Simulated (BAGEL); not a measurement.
# A workflow on CH2FNOSn (SMILES O=C=[N][SnH2][F])

We compute the energy (HF/ANO-RCC-VDZP), then the energy (NEVPT2(2,2)/ANO-RCC-VDZP) of CH2FNOSn. 

The calculation is run with BAGEL 1.2.2.

### 1 The molecule

CH2FNOSn has 7 atoms, charge 0, and is taken as a singlet. As SMILES, `O=C=[N][SnH2][F]`. One bond was lengthened or shortened from a relaxed shape.

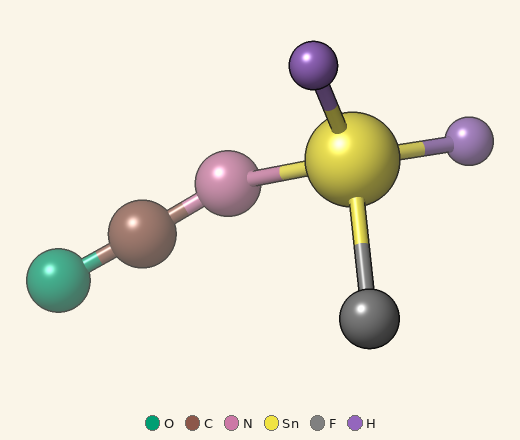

The structure, seen from a chosen angle (oxygen teal, carbon brown, nitrogen pink, tin yellow, fluorine grey, hydrogen purple).

### 2 The energy at HF/ANO-RCC-VDZP (DKH2, density fitting with AutoAux) (run 1)

Contents of hf.json:

```json
{ "bagel" : [

{
  "title" : "molecule",
  "basis" : "ano-rcc-vdzp.json",
  "df_basis" : "ano-rcc-vdzp-autoaux.json",
  "angstrom" : true,
  "dkh" : true,
  "geometry" : [
    { "atom" : "O", "xyz" : [   -0.066518,   -2.941063,   -0.700799 ] },
    { "atom" : "C", "xyz" : [    0.033682,   -1.978563,   -0.052999 ] },
    { "atom" : "N", "xyz" : [    0.134282,   -1.029963,    0.680201 ] },
    { "atom" : "Sn", "xyz" : [    0.312582,    0.959837,    0.549301 ] },
    { "atom" : "F", "xyz" : [   -0.877100,    1.510000,   -1.220100 ] },
    { "atom" : "H", "xyz" : [   -0.463418,    1.624337,    1.896001 ] },
    { "atom" : "H", "xyz" : [    1.918982,    1.356737,    0.187601 ] }
  ]
},
{ "title" : "hf" },
{ "title" : "print", "file" : "orbitals.molden", "orbitals" : true }

]}
```

The basis set ANO-RCC-VDZP is read from a file made from the Basis Set Exchange's data (not shown).

Command:

```bash
$ BAGEL_NUM_THREADS=1 BAGEL hf.json > hf.out
```

The program printed:

```text
* using 1 threads per process

  ===============================================================
  ===============================================================

  *** Geometry ***

  { "atom" : "O", "xyz" : [     -0.125701,     -5.557804,     -1.324318 ] },
  { "atom" : "C", "xyz" : [      0.063650,     -3.738942,     -0.100154 ] },
  { "atom" : "N", "xyz" : [      0.253756,     -1.946348,      1.285394 ] },
  { "atom" : "Sn", "xyz" : [      0.590694,      1.813829,      1.038028 ] },
  { "atom" : "F", "xyz" : [     -1.657479,      2.853486,     -2.305655 ] },
  { "atom" : "H", "xyz" : [     -0.875733,      3.069552,      3.582923 ] },
  { "atom" : "H", "xyz" : [      3.626350,      2.563861,      0.354515 ] },

  Number of auxiliary basis functions:     1238

  Since a DF basis is specified, we compute 2- and 3-index integrals:
    o Being stored without compression. Storage requirement is 0.118 GB

  Number of basis functions:      109
  Number of electrons      :       82

    * METHOD: MOLECULE                             1.94

  *** RHF ***

  === Nuclear Repulsion ===
   423.7699499162

      * DIIS with orbital gradients will be used.

  === RHF iteration (ano-rcc-vdzp.json) ===
      0      -6440.15384701          0.02003177           0.42
      1      -6440.29886009          0.01705968           0.43
      2      -6440.53249574          0.00197271           0.44
      3      -6440.53554819          0.00087160           0.43
      4      -6440.53622736          0.00019232           0.45
      5      -6440.53626594          0.00006217           0.44
      6      -6440.53627334          0.00002922           0.44
      7      -6440.53627506          0.00001476           0.44
      8      -6440.53627558          0.00000544           0.44
      9      -6440.53627566          0.00000303           0.45
     10      -6440.53627568          0.00000155           0.43
     11      -6440.53627568          0.00000067           0.42
     12      -6440.53627568          0.00000037           0.45
     13      -6440.53627568          0.00000019           0.44
     14      -6440.53627568          0.00000009           0.44
     15      -6440.53627568          0.00000004           0.43
     16      -6440.53627568          0.00000002           0.43
     17      -6440.53627568          0.00000001           0.43
     18      -6440.53627568          0.00000001           0.42
    * SCF iteration converged.

    * Permanent dipole moment:
           (   -1.200523,    -0.820076,    -1.704060) a.u.

    * METHOD: HF                                   9.71

    * METHOD: PRINT                                0.02

  ===============================================================
```

Wall time 12 s (1 thread of AMD EPYC 9R45 (Zen 5), shared host); peak memory 0.43 GiB.

### 3 The energy at NEVPT2(2,2)/ANO-RCC-VDZP (DKH2, density fitting with AutoAux) (run 2)

Contents of nevpt2.json:

```json
{ "bagel" : [

{
  "title" : "molecule",
  "basis" : "ano-rcc-vdzp.json",
  "df_basis" : "ano-rcc-vdzp-autoaux.json",
  "angstrom" : "true",
  "dkh" : "true",
  "geometry" : [
    { "atom" : "O", "xyz" : [      -0.066518,      -2.941063,      -0.700799 ] },
    { "atom" : "C", "xyz" : [       0.033682,      -1.978563,      -0.052999 ] },
    { "atom" : "N", "xyz" : [       0.134282,      -1.029963,       0.680201 ] },
    { "atom" : "Sn", "xyz" : [       0.312582,       0.959837,       0.549301 ] },
    { "atom" : "F", "xyz" : [      -0.877100,       1.510000,      -1.220100 ] },
    { "atom" : "H", "xyz" : [      -0.463418,       1.624337,       1.896001 ] },
    { "atom" : "H", "xyz" : [       1.918982,       1.356737,       0.187601 ] }
  ]
},

{ "title" : "hf" },

{ "title" : "casscf", "nstate" : 1, "nact" : 2, "nclosed" : 40, "active" : [38, 42], "maxiter" : 200, "natocc" : "true" },

{ "title" : "nevpt2", "nstate" : 1, "nact" : 2, "nclosed" : 40, "active" : [38, 42], "maxiter" : 200, "natocc" : "true", "ncore" : 22 },

{ "title" : "print", "file" : "orbitals.molden", "orbitals" : "true" }

]}
```

The basis set ANO-RCC-VDZP is read from a file made from the Basis Set Exchange's data (not shown).

Command:

```bash
$ BAGEL_NUM_THREADS=1 BAGEL nevpt2.json > nevpt2.out
```

The program printed:

```text
* using 1 threads per process

  ===============================================================
  ===============================================================

  *** Geometry ***

  { "atom" : "O", "xyz" : [     -0.125701,     -5.557804,     -1.324318 ] },
  { "atom" : "C", "xyz" : [      0.063650,     -3.738942,     -0.100154 ] },
  { "atom" : "N", "xyz" : [      0.253756,     -1.946348,      1.285394 ] },
  { "atom" : "Sn", "xyz" : [      0.590694,      1.813829,      1.038028 ] },
  { "atom" : "F", "xyz" : [     -1.657479,      2.853486,     -2.305655 ] },
  { "atom" : "H", "xyz" : [     -0.875733,      3.069552,      3.582923 ] },
  { "atom" : "H", "xyz" : [      3.626350,      2.563861,      0.354515 ] },

  Number of auxiliary basis functions:     1238

[... 21 lines left out ...]
    * SCF iteration converged.
[... 1 line left out ...]
    * Permanent dipole moment:
[... 27 lines left out ...]
    * Second-order optimization converged. *

     guess   0:   closed 1.                   open ..

  === FCI iteration ===

      0  0     -6440.53443925     9.19e-02      0.00
      1  0     -6440.55904542     1.22e-02      0.00
      2  0 *   -6440.55981911     7.76e-16      0.00

     * ci vector, state   0, <S^2> = 0.0000
       2.     0.9904824329
       .2    -0.1376392024

    * METHOD: CASSCF                              50.25

    * freezing 22 orbitals

  === DF-NEVPT2 calculation ===

    * 3-index integral transformation done
    * assembly done

      NEVPT2 correlation energy:   -1.1580641672      0.31

          (+0)     -0.9481532844
          (+0)'    -0.1393505718
          (+1)     -0.0153165288
          (+1)'    -0.0041932763
          (+2)     -0.0006693979
          (-1)     -0.0442400905
          (-1)'    -0.0010343504
          (-2)     -0.0051066671

      NEVPT2 total energy:       -6441.7178832773

    * METHOD: NEVPT2                               0.91

    * METHOD: PRINT                                0.02

  ===============================================================
```

Run time: 63 s. Hardware: 1 thread of AMD EPYC 9R45 (Zen 5), shared host; peak memory 0.45 GiB.

### 4 What came out

```
                                     quantity           value
         run 1, HF/ANO-RCC-VDZP: total energy  -6440.53628 Eh
        run 1, HF/ANO-RCC-VDZP: dipole moment          5.69 D
          run 1, HF/ANO-RCC-VDZP: HOMO energy       -12.33 eV
          run 1, HF/ANO-RCC-VDZP: LUMO energy         1.12 eV
        run 1, HF/ANO-RCC-VDZP: HOMO–LUMO gap        13.46 eV
run 2, NEVPT2(2,2)/ANO-RCC-VDZP: total energy  -6441.71788 Eh
```
